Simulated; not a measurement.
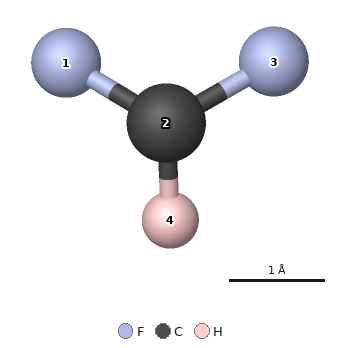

The starting structure (ball-and-stick view, seen on its broad side; atoms are numbered from 1 in the order of the input). Bond lengths as drawn: C–F 1.35 Å and C–H 1.09 Å.

Run report: CHF2, geometry relaxation

CHF2, multiplicity 2, computed with PBE0/def2-SVP, UKS.

Figures and captions count atoms from 1; the log counts them from 0 in places.

### The input
```yaml
crystal:
  periodic: [false, false, false]
  atoms:
    - {symbol: F, position_ang: [-1.073300, 0.191200, 0.698300]}
    - {symbol: C, position_ang: [0.010100, -0.016900, -0.082300]}
    - {symbol: F, position_ang: [1.090500, -0.179200, 0.713200]}
    - {symbol: H, position_ang: [0.165300, 0.864200, -0.711100]}
basis:
  gaussian:
    orbitals: def2-SVP
magnetization:
  spin_polarized: true
  initial_magnetization: 1
hamiltonian:
  xc: pbe0
relax: {}
```

Launched with:
```bash
dft run run.yaml --threads 1 --pin off --max-ram 3480MiB --events-out events.jsonl --progress --plain --runs-dir runs
```

### Log
```
The last accepted step is kept in runs//last_step.txt (removed where the run ends without a failure and the disk answers)
Functional definition: PBE0
  name "PBE0"
  parameter a = 0.25
  parameter kappa = 0.804
  parameter beta = 0.06672455060314922
  exchange = (1 - a)*pbe_x(kappa = kappa, mu = beta*pi^2/3) + a*exact_x
  correlation = pbe_c(beta = beta)
500 factors; integrals over basis functions are off by at most 2.6e-4 eV
mean field evaluation 1: about -6472.6418 eV, gradient 1.5e1 eV
mean field evaluation 2: about -6472.4837 eV, gradient 1.7e1 eV
mean field evaluation 4: about -6473.3574 eV, gradient 5.0e-1 eV
mean field evaluation 8: about -6473.3861 eV, gradient 9.3e-3 eV
mean field -6473.38610560 eV, -237.8925515621 hartree, gradient 8.7e-5 eV, S^2 0.751958; 0 other end points of the search recorded, 0 dependent functions left out
the calculation of the forces begins
reference -6473.38611706 eV, -237.8925519832 hartree; 13, 12 occupied and 34, 35 virtual orbitals, 500 factors
relax step   1: F+E_penalty+E_count = -6473.38610560 eV  Δ(F+E_penalty+E_count) = +0.000e0 eV  max|allowed force component| = 2.578e0 eV/Å  Δτ_max = 0.0000 Å  (25 SCF iters, accepted)
these checks for a lower state are left out or cut short: starts, cluster_reference, orbital_swaps, neighbouring_geometries, increment
500 factors; integrals over basis functions are off by at most 2.8e-4 eV
mean field evaluation 16: about -6473.3275 eV, gradient 5.1e0 eV
mean field -6473.51029320 eV, -237.8971153721 hartree, gradient 2.7e-5 eV, S^2 0.752154; 0 other end points of the search recorded, 0 dependent functions left out
the calculation of the forces begins
reference -6473.51030453 eV, -237.8971157887 hartree; 13, 12 occupied and 34, 35 virtual orbitals, 500 factors
relax step   2: F+E_penalty+E_count = -6473.51029320 eV  Δ(F+E_penalty+E_count) = -1.242e-1 eV  max|allowed force component| = 8.958e-1 eV/Å  Δτ_max = 0.0750 Å  (28 SCF iters, accepted)
these checks for a lower state are left out or cut short: starts, cluster_reference, orbital_swaps, neighbouring_geometries, increment
500 factors; integrals over basis functions are off by at most 2.7e-4 eV
mean field -6473.52865209 eV, -237.8977900489 hartree, gradient 1.3e-5 eV, S^2 0.752136; 0 other end points of the search recorded, 0 dependent functions left out
the calculation of the forces begins
reference -6473.52866339 eV, -237.8977904644 hartree; 13, 12 occupied and 34, 35 virtual orbitals, 500 factors
relax step   3: F+E_penalty+E_count = -6473.52865209 eV  Δ(F+E_penalty+E_count) = -1.836e-2 eV  max|allowed force component| = 7.213e-2 eV/Å  Δτ_max = 0.0143 Å  (31 SCF iters, accepted)
these checks for a lower state are left out or cut short: starts, cluster_reference, orbital_swaps, neighbouring_geometries, increment
500 factors; integrals over basis functions are off by at most 2.7e-4 eV
mean field evaluation 32: about -6473.5288 eV, gradient 5.9e-5 eV
mean field -6473.52880691 eV, -237.8977957385 hartree, gradient 1.1e-5 eV, S^2 0.752128; 0 other end points of the search recorded, 0 dependent functions left out
the calculation of the forces begins
reference -6473.52881822 eV, -237.8977961540 hartree; 13, 12 occupied and 34, 35 virtual orbitals, 500 factors
relax step   4: F+E_penalty+E_count = -6473.52880691 eV  Δ(F+E_penalty+E_count) = -1.548e-4 eV  max|allowed force component| = 1.334e-2 eV/Å  Δτ_max = 0.0024 Å  (24 SCF iters, accepted)
these checks for a lower state are left out or cut short: starts, cluster_reference, orbital_swaps, neighbouring_geometries, increment
500 factors; integrals over basis functions are off by at most 2.7e-4 eV
mean field -6473.52881209 eV, -237.8977959289 hartree, gradient 2.9e-5 eV, S^2 0.752129; 0 other end points of the search recorded, 0 dependent functions left out
the calculation of the forces begins
reference -6473.52882340 eV, -237.8977963445 hartree; 13, 12 occupied and 34, 35 virtual orbitals, 500 factors
relax step   5: F+E_penalty+E_count = -6473.52881209 eV  Δ(F+E_penalty+E_count) = -5.182e-6 eV  max|allowed force component| = 7.139e-4 eV/Å  Δτ_max = 0.0004 Å  (19 SCF iters, accepted)
```

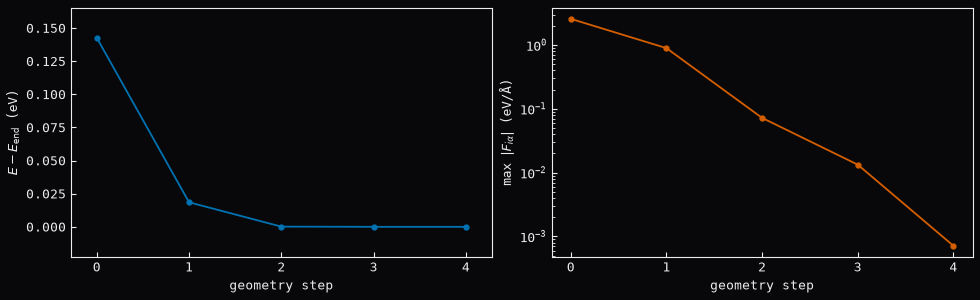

Progress of the relaxation, step by step (the first geometry is step 0 here and step 1 in the log).

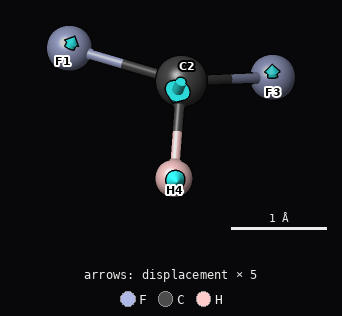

The starting structure with the displacements as teal arrows, magnified 5 times (ball-and-stick view, seen at a tilt). The two geometries are laid on each other by the best rigid fit. After 4 geometry steps the energy has fallen by 0.143 eV. Largest force component: 2.6 eV/Å at the start, 0.00071 eV/Å at the end. The largest move after the best rigid fit is that of C2, 0.083 Å. By element the largest moves are C 0.083 Å, H 0.049 Å, F 0.031 Å. Among the contacts that change: C2–F3 1.351 → 1.317 Å, C2–H4 1.094 → 1.101 Å. Among the angles that change: F1–C2–H4 108.8° → 114.3°, F1–C2–F3 108.6° → 111.8°. (Atoms are counted from 1 in the order of the input.)

```
500 factors; integrals over basis functions are off by at most 2.7e-4 eV
mean field -6473.52881209 eV, -237.8977959289 hartree, gradient 2.9e-5 eV, S^2 0.752129; 1 other end points of the search recorded, 0 dependent functions left out
the calculation of the forces begins
reference -6473.52882340 eV, -237.8977963445 hartree; 13, 12 occupied and 34, 35 virtual orbitals, 500 factors
Total energy: -6473.52882340 eV, -237.8977963445 hartree
Atom 0 at    -1.071486     0.160714     0.696819 Å, force    -0.000543     0.000013    -0.000456 eV/Å
Atom 1 at     0.020744     0.047292    -0.030280 Å, force     0.000140     0.000714     0.000635 eV/Å
Atom 2 at     1.078671    -0.207364     0.711640 Å, force     0.000511    -0.000176    -0.000448 eV/Å
Atom 3 at     0.164671     0.858658    -0.760079 Å, force    -0.000108    -0.000551     0.000269 eV/Å
Dipole moment:     0.029027     0.160982    -0.213234 e Å
```

### Trajectory as extended XYZ (Å, eV, eV/Å), 5 frames, from step=1 to step=5
```
4
Properties=species:S:1:pos:R:3:forces:R:3 step=1 energy=-6473.38611
F    -1.0733    0.1912    0.6983    0.7949  -0.6601  -0.8838
C     0.0101   -0.0169   -0.0823    0.1736   1.1154   2.5782
F     1.0905   -0.1792    0.7132   -0.9575  -0.3603  -0.8958
H     0.1653    0.8642   -0.7111   -0.0110  -0.0949  -0.7987
4
Properties=species:S:1:pos:R:3:forces:R:3 step=2 energy=-6473.51029
F    -1.0849    0.1623    0.7033    0.7636  -0.0868  -0.5052
C     0.0201    0.0431   -0.0385    0.0052   0.0649   0.8958
F     1.0917   -0.2103    0.7183   -0.7424   0.1709  -0.5157
H     0.1656    0.8641   -0.7649   -0.0265  -0.1491   0.1252
4
Properties=species:S:1:pos:R:3:forces:R:3 step=3 energy=-6473.52865
F    -1.0720    0.1599    0.6976    0.0190   0.0082  -0.0096
C     0.0209    0.0480   -0.0293    0.0068   0.0371  -0.0527
F     1.0789   -0.2083    0.7124   -0.0151   0.0141  -0.0098
H     0.1649    0.8597   -0.7626   -0.0107  -0.0594   0.0721
4
Properties=species:S:1:pos:R:3:forces:R:3 step=4 energy=-6473.52881
F    -1.0714    0.1606    0.6969   -0.0028   0.0005   0.0001
C     0.0207    0.0472   -0.0302    0.0024   0.0133  -0.0122
F     1.0786   -0.2074    0.7117    0.0028  -0.0005   0.0001
H     0.1647    0.8589   -0.7604   -0.0024  -0.0133   0.0120
4
Properties=species:S:1:pos:R:3:forces:R:3 step=5 energy=-6473.52881
F    -1.0715    0.1607    0.6968   -0.0005   0.0000  -0.0005
C     0.0207    0.0473   -0.0303    0.0001   0.0007   0.0006
F     1.0787   -0.2074    0.7116    0.0005  -0.0002  -0.0004
H     0.1647    0.8587   -0.7601   -0.0001  -0.0006   0.0003
```

### Summary

```csv
quantity,value
outcome,converged
total energy,−237.897796 hartree
basis functions,47
largest force,0.001 eV/Å
⟨S²⟩,0.752
SCF solution under orbital rotations,stable
dipole moment,1.29 D
hardware,"1 thread of Arm Neoverse V2, 24 GiB of memory available, shared host"
wall time,6.9 s
peak memory,0.11 GiB
```
